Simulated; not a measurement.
# Photoemission of C(111) with F on 25 % of the top atoms and H on the rest, part 2 of 3

What would XPS and angle-resolved spectra of C(111) with F on 25 % of the top atoms and H on the rest look like?

DFT, PBE, plane-wave PAW, default files, scalar-relativistic.

So far: The starting structure; Bands by layer.

**2. Bands by layer (continued)**

Peaks of A(k,E) at the labelled points: for each region the eleven nearest the zero at most, each over 6 % of that point's highest, less those above the energy where the solved bands run out; weight and spread sum the levels within three half widths or 0.3 eV, so near peaks share levels. Peaks of the spectral function, the first 40 of 103 rows:

```csv
point,weight on,E (eV),A (1/eV),weight near the peak,rms spread of levels (eV)
K,total,-6.07,0.865,0.666,0.19
K,total,-5.69,1.225,0.954,0.252
K,total,-5.43,1.298,1.708,0.286
K,total,-4.93,3.737,2.083,0.091
K,total,-4.37,2.006,1.083,0.166
K,total,-3.29,0.485,0.248,0.1
K,total,5.55,0.541,0.26,0.125
K,total,5.99,0.296,0.331,0.207
K,top,-6.07,0.493,0.41,0.191
K,top,-5.69,0.619,0.53,0.247
K,top,-4.87,0.592,0.387,0.242
K,top,-4.35,1.027,0.558,0.101
K,top,-3.31,0.359,0.211,0.11
K,top,-2.01,0.078,0.039,0.141
K,top,5.55,0.358,0.179,0.132
K,top,5.99,0.206,0.238,0.214
K,middle,-6.05,0.174,0.086,0.178
K,middle,-5.41,0.489,0.445,0.218
K,middle,-4.89,1.406,0.788,0.098
K,middle,-4.43,0.638,0.511,0.261
K,middle,-3.29,0.094,0.035,0.074
K,middle,5.55,0.149,0.07,0.088
K,bottom,-5.69,0.367,0.199,0.215
K,bottom,-4.97,1.859,1.033,0.081
K,bottom,-4.35,0.397,0.143,0.076
Γ,total,-4.87,2.107,1.047,0.065
Γ,total,-3.99,0.324,0.095,0
Γ,total,-1.97,4.498,1.983,0
Γ,total,-1.45,2.871,2.921,0.195
Γ,total,-1.05,4.626,2.921,0.195
Γ,total,-0.01,4.365,1.989,0
Γ,total,2.89,2.206,0.997,0
Γ,total,4.03,1.961,1.696,0.218
Γ,total,4.45,2.246,1.696,0.218
Γ,total,5.23,1.212,1.314,0.187
Γ,total,5.63,2.391,1.391,0.189
Γ,top,-5.57,0.211,0.094,0.094
Γ,top,-4.85,0.854,0.467,0.097
Γ,top,-3.99,0.25,0.095,0
Γ,top,-2.77,0.195,0.066,0.087
```

The DOS has structure finer than the step of the table below, so its rows give means over 2.5 eV, whole bins alone (the curve runs from -27.0 to 7.98 eV). Peaks (eV: height): total -5.12: 12.3, -4.82: 15.8, -4.52: 15.4, 7.18: 13.8; C 2p -5.62: 9.85, -4.82: 12.4, -4.52: 11.2, -2.82: 10.3; C 2s -15.52: 5.04, -14.62: 6.23, -13.52: 3.71, -10.92: 3.53; F 2p -8.22: 1.21, -5.12: 1.44, -4.52: 1.71, -3.52: 1.34; H 1s -4.82: 1.47, -4.32: 1.81, 5.78: 1.45, 7.68: 1.10.

DOS against E, zero at the valence-band maximum; means over each step; values in states/eV/cell:

```csv
E (eV),total,C 2p,C 2s,F 2p,H 1s,F 2s
-25.0,0.800,0.0827,0.0608,0.0135,0.00253,0.639
-22.5,0,0,0,0,0,0
-20.0,0.862,0.217,0.617,5.3e-4,0.0176,0.00426
-17.5,2.62,0.920,1.59,0.00461,0.0707,0.0159
-15.0,4.08,1.54,2.36,0.0158,0.114,0.0195
-12.5,3.77,1.96,1.58,0.0376,0.163,0.0157
-10.0,4.76,2.98,1.40,0.111,0.218,0.0207
-7.5,7.81,5.77,0.829,0.606,0.522,0.0281
-5.0,11.3,8.79,0.562,1.01,0.864,0.00166
-2.5,7.33,6.41,0.161,0.369,0.365,5.3e-4
0.0,0.684,0.659,0.0103,0.00506,0.00653,1.2e-5
2.5,0.419,0.0520,0.0198,2.8e-4,0.0904,4.0e-5
5.0,5.06,1.32,0.666,0.0906,0.704,0.0291
```

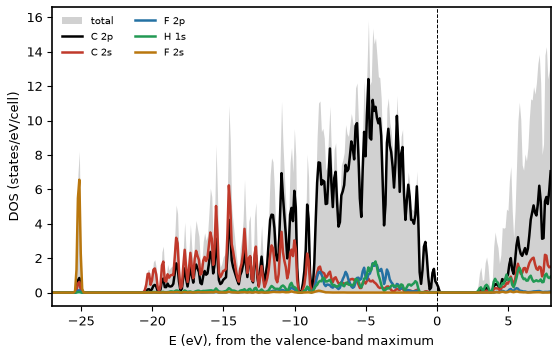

DOS against E.

Sums over each group's atoms; a table of it gives point samples, which can step over narrow peaks. Table of DOS of the group by E, zero at the valence-band maximum; 7 of 14 lines; values in states/eV:

```csv
E (eV),other layers: C 2p,layer 1: C 2p,layer 2: C 2p,middle: C 2p,layer 3: C 2p,adsorbate: F 2p,other layers: C 2s
-25,8.0e-5,0.202,0.0453,9.5e-4,0.00295,0.0409,3.4e-5
-20,0.0854,0.0492,0.0446,0.0477,0.0479,6.5e-4,0.230
-15,0.262,0.142,0.122,0.106,0.108,0.00721,0.452
-10,1.84,0.913,0.844,0.876,0.832,0.171,1.08
-5,3.32,1.55,1.44,1.28,1.43,0.909,0.155
0,0.175,0.0785,0.0431,0.104,0.112,0.00200,0
5,0.381,0.490,0.118,0.117,0.159,0.117,0.259
```

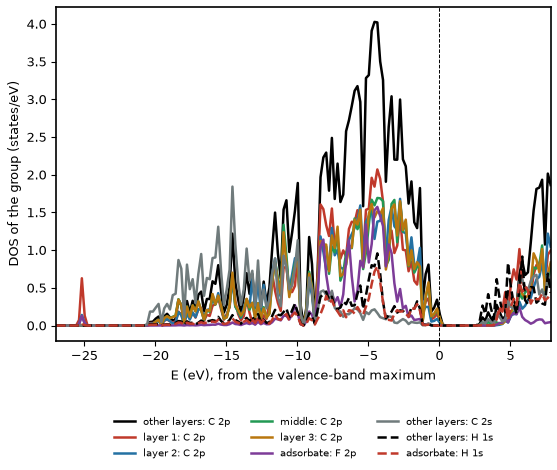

DOS of the group against E.

Simulated valence spectra by photon energy, shown to 13 eV, since a deeper line would dwarf them at some energies; the 100 % can be that line's tail at the edge; this run's widths, added to any smearing of the DOS itself: Gaussian 0.2 eV, Lorentzian 0.1 eV. Intensity against binding energy, zero at the valence-band maximum; values in % of the maximum within 13 eV:

```csv
binding energy (eV),21.2 eV,40.8 eV,60 eV,1486.7 eV,5950 eV
0,4.30,3.29,2.71,0.828,0.373
2,45.6,36.4,30.8,11.3,6.12
4,84.0,84.7,84.1,39.1,20.1
6,69.8,61.5,56.5,41.1,31.6
8,59.8,60.2,60.2,65.9,57.8
10,39.4,38.0,37.5,86.6,86.3
12,-,14.2,13.7,32.9,33.0
```

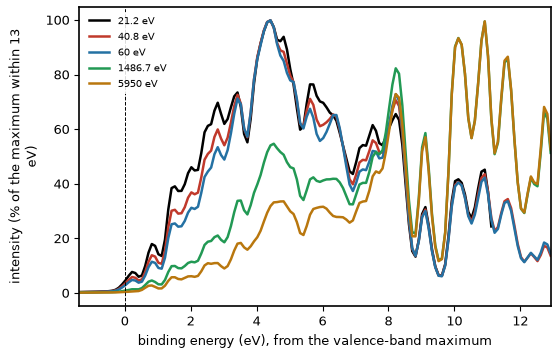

Intensity against binding energy.

Maxima picked by a test of local sharpness, so broad peaks and shoulders can be missing; peaks within 0.45 eV of a curve's cut are left out. Valence peaks, by row, the first 40 of 69 rows:

```csv
photon energy (eV),binding energy (eV),height (% of the maximum within 13 eV),main shell,its share (%)
21.2,10.1,41.84,C 2p,82.45
21.2,9.096,32.22,C 2p,83.65
21.2,8.246,65.77,C 2p,79.81
21.2,7.546,61.78,C 2p,85.83
21.2,7.196,54.38,C 2p,87.79
21.2,5.646,77.36,C 2p,86.8
21.2,4.796,94.01,C 2p,82.66
21.2,4.396,100,C 2p,78.55
21.2,3.396,73.77,C 2p,87.45
21.2,2.796,69.95,C 2p,91.78
21.2,2.046,46.09,C 2p,92.33
21.2,1.496,39.5,C 2p,90.09
21.2,0.8462,18.28,C 2p,97.16
40.8,14.6,35.5,C 2p,48.32
40.8,11.6,34.72,C 2p,66.66
40.8,10.9,44.17,C 2p,68.56
40.8,10.1,40.74,C 2p,64.07
40.8,9.096,31.28,C 2p,65.64
40.8,8.246,71.02,C 2p,57.23
40.8,7.546,56.36,C 2p,72.43
40.8,7.196,48.97,C 2p,73.99
40.8,6.346,65.7,C 2p,61.55
40.8,5.646,71.43,C 2p,71.19
40.8,4.396,100,C 2p,58.85
40.8,3.446,72.96,C 2p,65.34
40.8,2.796,60.12,C 2p,80.91
40.8,2.046,36.93,C 2p,87.23
60,25.15,50.61,F 2s,81.24
60,14.6,38.87,C 2s,60.61
60,11.6,34,C 2p,54.11
60,10.9,42.84,C 2p,56.21
60,10.1,40.51,C 2p,51.23
60,8.246,73.25,C 2p,44.12
60,7.546,52.56,C 2p,61.75
60,7.196,45.46,C 2p,63.37
60,6.396,65.85,C 2p,47.76
60,5.596,67.51,C 2p,58.08
60,4.396,100,F 2p,47.41
60,3.446,71.91,C 2p,52.72
60,2.796,53.59,C 2p,72.17
```

The planar mean, electrostatic potential oscillates, so the rows of the table below give means over windows of 2 Å about each position, cut where the curve ends. Its maxima inside the range that stand out by 2 % of the span (Å: eV): 7.3: -0.142, 9.3: -1.12, 11.5: -1.23, 13.4: -0.262, 17.2: 5.03. Its minima: 7.0: -1.32, 8.3: -19.8, 10.4: -20.0, 12.4: -20.3, 13.9: -1.88.

From the valence-band maximum. The planar mean, electrostatic potential by z; means over each step:

```csv
z (Å),"planar mean, electrostatic potential (eV)"
0,4.08
2,3.70
4,3.69
6,2.70
8,-10.2
10,-10.8
12,-10.8
14,-0.199
16,4.99
18,5.03
20,4.91
```

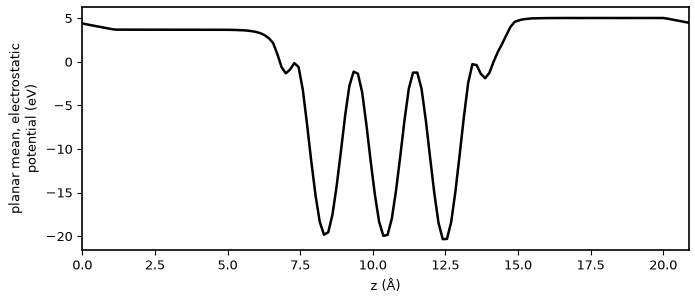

Planar mean, electrostatic potential against z.

The intensity has structure finer than the step of the table below, so its rows give means over 2 eV, whole bins alone (the curve runs from -27.0 to 1.38 eV). Peaks (eV: height): F K -8.2: 63.2, -6.4: 61.1, -4.4: 99.7; F K, E along x -6.3: 69.3, -4.4: 146; F K, E along y -6.3: 69.3, -4.4: 146; F K, E along z -10.2: 35.3, -8.2: 155, -6.6: 54.3; C K -7.5: 66.1, -5.7: 84.7, -4.4: 99.9, -3.4: 81.2.

Shapes are the site's partial DOS without matrix elements, which overweights lines from ligand s bands. Intensity against emission energy less the core level's binding energy, zero at the valence-band maximum; means over each step; 7 of 8 lines; values in % of the unpolarised maximum:

```csv
emission energy less the core level's binding energy (eV),F K,"F K, E along x","F K, E along y","F K, E along z",C K,"C K, E along x","C K, E along y"
-26,0.900,0.0317,0.0317,2.64,0.835,0.242,0.242
-24,0.331,0.0390,0.0390,0.916,0.235,0.0978,0.0978
-22,0.0638,0.0492,0.0492,0.0930,0.0873,0.0859,0.0859
-20,0.114,0.0694,0.0694,0.205,2.22,2.33,2.33
-18,0.339,0.132,0.132,0.753,7.86,8.37,8.37
-16,0.887,0.290,0.290,2.08,12.9,13.8,13.8
-14,1.74,0.519,0.519,4.19,15.4,17.9,17.9
-12,3.84,1.08,1.08,9.37,22.1,23.9,23.9
-10,9.09,2.93,2.93,21.4,30.1,28.9,28.9
-8,35.2,15.4,15.4,74.9,50.1,46.3,46.3
-6,50.7,59.3,59.3,33.3,69.0,68.1,68.1
-4,74.2,107,107,7.71,84.2,80.3,80.3
-2,13.5,17.9,17.9,4.79,51.7,51.9,51.9
0,1.01,1.29,1.29,0.435,6.84,9.54,9.54
```

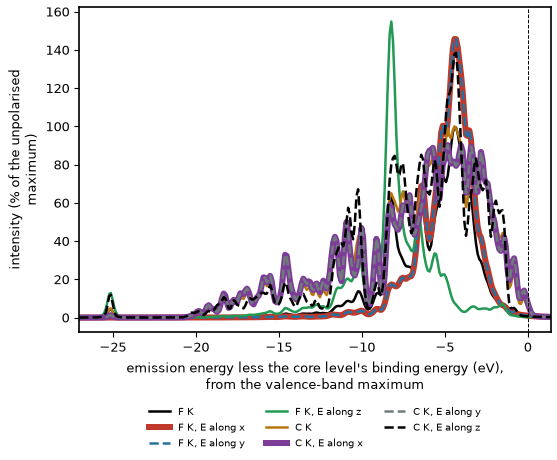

Intensity against emission energy less the core level's binding energy.

Shapes are the site's partial DOS without matrix elements, which overweights lines from ligand s bands. Emission peaks, by row, the first 40 of 60 rows:

```csv
line,energy (eV),height (%)
F K,-10.85,8.822
F K,-10.2,13.98
F K,-9.046,13.07
F K,-8.246,63.37
F K,-6.396,61.33
F K,-5.146,74.58
F K,-4.396,100
F K,-3.496,67.04
"F K, E along x",-8.196,17.44
"F K, E along x",-7.546,20.98
"F K, E along x",-6.346,70.39
"F K, E along x",-5.146,100.7
"F K, E along x",-4.396,146.3
"F K, E along x",-3.496,98.06
"F K, E along y",-8.196,17.44
"F K, E along y",-7.546,20.98
"F K, E along y",-6.346,70.39
"F K, E along y",-5.146,100.7
"F K, E along y",-4.396,146.3
"F K, E along y",-3.496,98.06
"F K, E along z",-25.15,13.3
"F K, E along z",-10.85,20.58
"F K, E along z",-10.2,35.61
"F K, E along z",-9.046,29.84
"F K, E along z",-8.246,155.4
"F K, E along z",-6.596,55.19
"F K, E along z",-5.596,34.04
"F K, E along z",-5.046,22.88
C K,-8.246,65.38
C K,-7.546,66.25
C K,-5.696,85.34
C K,-4.846,99.18
C K,-4.396,100
C K,-3.396,81.83
C K,-2.796,80.98
C K,-2.496,71.19
"C K, E along x",-5.946,87.47
"C K, E along x",-5.746,88.91
"C K, E along x",-4.846,91.09
"C K, E along x",-4.496,82.09
```

Broadened DOS, unweighted empty DOS against E, zero at the valence-band maximum; read off at these points:

```csv
E (eV),"broadened DOS, unweighted empty DOS (states/eV/cell)"
2.0,8.3e-5
2.5,0.0562
3.0,0.812
3.5,1.27
4.0,2.05
4.5,3.03
5.0,5.13
5.5,6.62
6.0,8.50
6.5,9.94
7.0,12.1
```

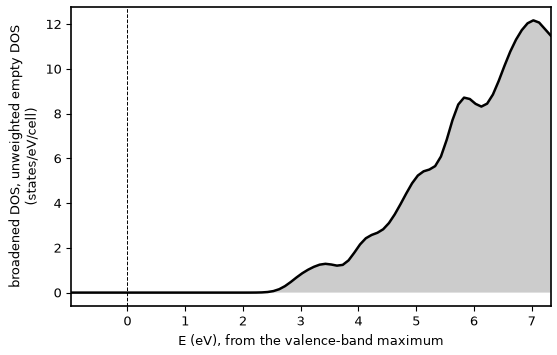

Broadened DOS, unweighted empty DOS, plotted against E.

Recipe: projected DOS times atomic cross section and asymmetry factor (unpolarised light, 60° from the beam), occupied states only, Fermi edge at 20 K, a Lorentzian width of 0.1 eV growing by 0 eV per eV of binding energy, and a resolution of 0.2 eV. Each atom is damped by exp[−depth/(λ cos θ)], θ = 0° from the normal, λ from the universal curve. Curves are cut 10 eV under the photon energy, above any shell that the free atom's threshold puts out of reach, or at the lower edge of the window: 11.2 eV at 21.2 eV, 27 eV at 40.8 eV, 27 eV at 60 eV, 27 eV at 1486.7 eV and 27 eV at 5950 eV. Matrix elements of the solid and inelastic losses aren't modelled, nor non-dipole terms, which matter above 3 keV.

Share of each shell in the spectrum's area (%), by photon energy:

```csv
shell,21.2 eV,40.8 eV,60 eV,1486.7 eV,5950 eV
F 2s,0.0,1.0,3.0,26.6,33.2
F 2p,7.2,19.0,25.8,6.4,2.0
H 1s,5.1,2.2,1.4,0.2,0.1
C 2s,2.3,13.7,19.0,61.4,63.3
C 2p,85.4,64.1,50.9,5.6,1.4
```

Cross sections used, in Mb an electron:

```csv
shell,21.2 eV,40.8 eV,60 eV,1486.7 eV,5950 eV
F 2s,-,0.25,0.35,0.0014,3.0e-5
F 2p,2.0,1.6,1.1,1.3e-4,6.9e-7
H 1s,1.9,0.29,0.092,3.0e-6,2.7e-8
C 2s,0.58,0.56,0.38,3.1e-4,5.1e-6
C 2p,2.7,0.84,0.33,9.8e-6,4.0e-8
```

Regions along c: top from 11.8 to 18.1 Å, middle from 9.2 to 11.8 Å, bottom from 3.0 to 9.2 Å.

States with weight above 0.08 nearest the zero at K of the zone, within the window kept, -6.5 to 7.3 eV (levels that the program groups as degenerate share a row):

```csv
E (eV),"weight, total","weight, top","weight, middle","weight, bottom"
-5.11,0.40,0.05,0.19,0.15
-4.98,0.66,0.01,0.08,0.56
-4.88,0.54,0.05,0.28,0.21
-4.87,0.38,0.13,0.22,0.03
-4.80,0.10,0.01,0.02,0.07
-4.43,0.30,0.12,0.15,0.02
-4.39,0.14,0.08,0.04,0.02
-4.30,0.46,0.30,0.06,0.09
-3.47,0.10,0.09,0.01,0.00
-3.27,0.15,0.12,0.03,0.00
```

States with weight above 0.08 nearest the zero at Γ of the zone, within the window kept, -6.5 to 7.3 eV (levels that the program groups as degenerate share a row):

```csv
E (eV),"weight, total","weight, top","weight, middle","weight, bottom"
-4.87,0.87,0.29,0.24,0.34
-4.77,0.11,0.11,0.00,0.00
-3.98,0.10,0.10,0.00,0.00
-1.98,1.98,0.45,1.17,0.36
-1.46,0.94,0.26,0.38,0.31
-1.04,1.98,0.93,0.13,0.91
0.00,1.99,0.47,0.84,0.69
2.89,1.00,0.02,0.04,0.85
4.03,0.78,0.68,0.00,0.01
4.46,0.92,0.04,0.02,0.22
```

States with weight above 0.08 nearest the zero at M of the zone, within the window kept, -6.5 to 7.3 eV (levels that the program groups as degenerate share a row):

```csv
E (eV),"weight, total","weight, top","weight, middle","weight, bottom"
-5.37,0.33,0.07,0.19,0.07
-5.11,0.65,0.30,0.14,0.20
-4.77,0.63,0.23,0.14,0.26
-4.17,0.33,0.16,0.02,0.16
-3.98,0.64,0.31,0.05,0.28
-3.41,0.32,0.05,0.14,0.13
-3.02,0.66,0.18,0.28,0.20
-2.90,0.33,0.09,0.15,0.10
-2.77,0.65,0.25,0.25,0.14
5.22,0.21,0.11,0.08,0.02
```

The largest force component on a free atom is 0.001 eV/Å, so the atoms are at rest for these settings too.

Run time: 55 s on 4 threads of Intel Xeon at 2.80GHz (Skylake/Cascade Lake), shared host (SCF, states at listed k-points, fields at the nuclei and DOS, PBE, H7C24F, 32 atoms, k-mesh 6×6×1, cutoff 420 eV).

(Continued in part 3 of 3.)

[Logs are printed without paths, hosts, clocks, repeated set-up lines and the standing remarks that a program may print on its own settings, such as how far it seeks lower states.]

[Hosts, paths, dates, database ids (printed as entryN), source tags and the programs' standing remarks are cut or masked in the printed files.]

[Maps of the electrostatic potential energy from the program leave out the sawtooth potential of an applied field or a dipole correction, so their vacuum need not be flat; work functions include it.]
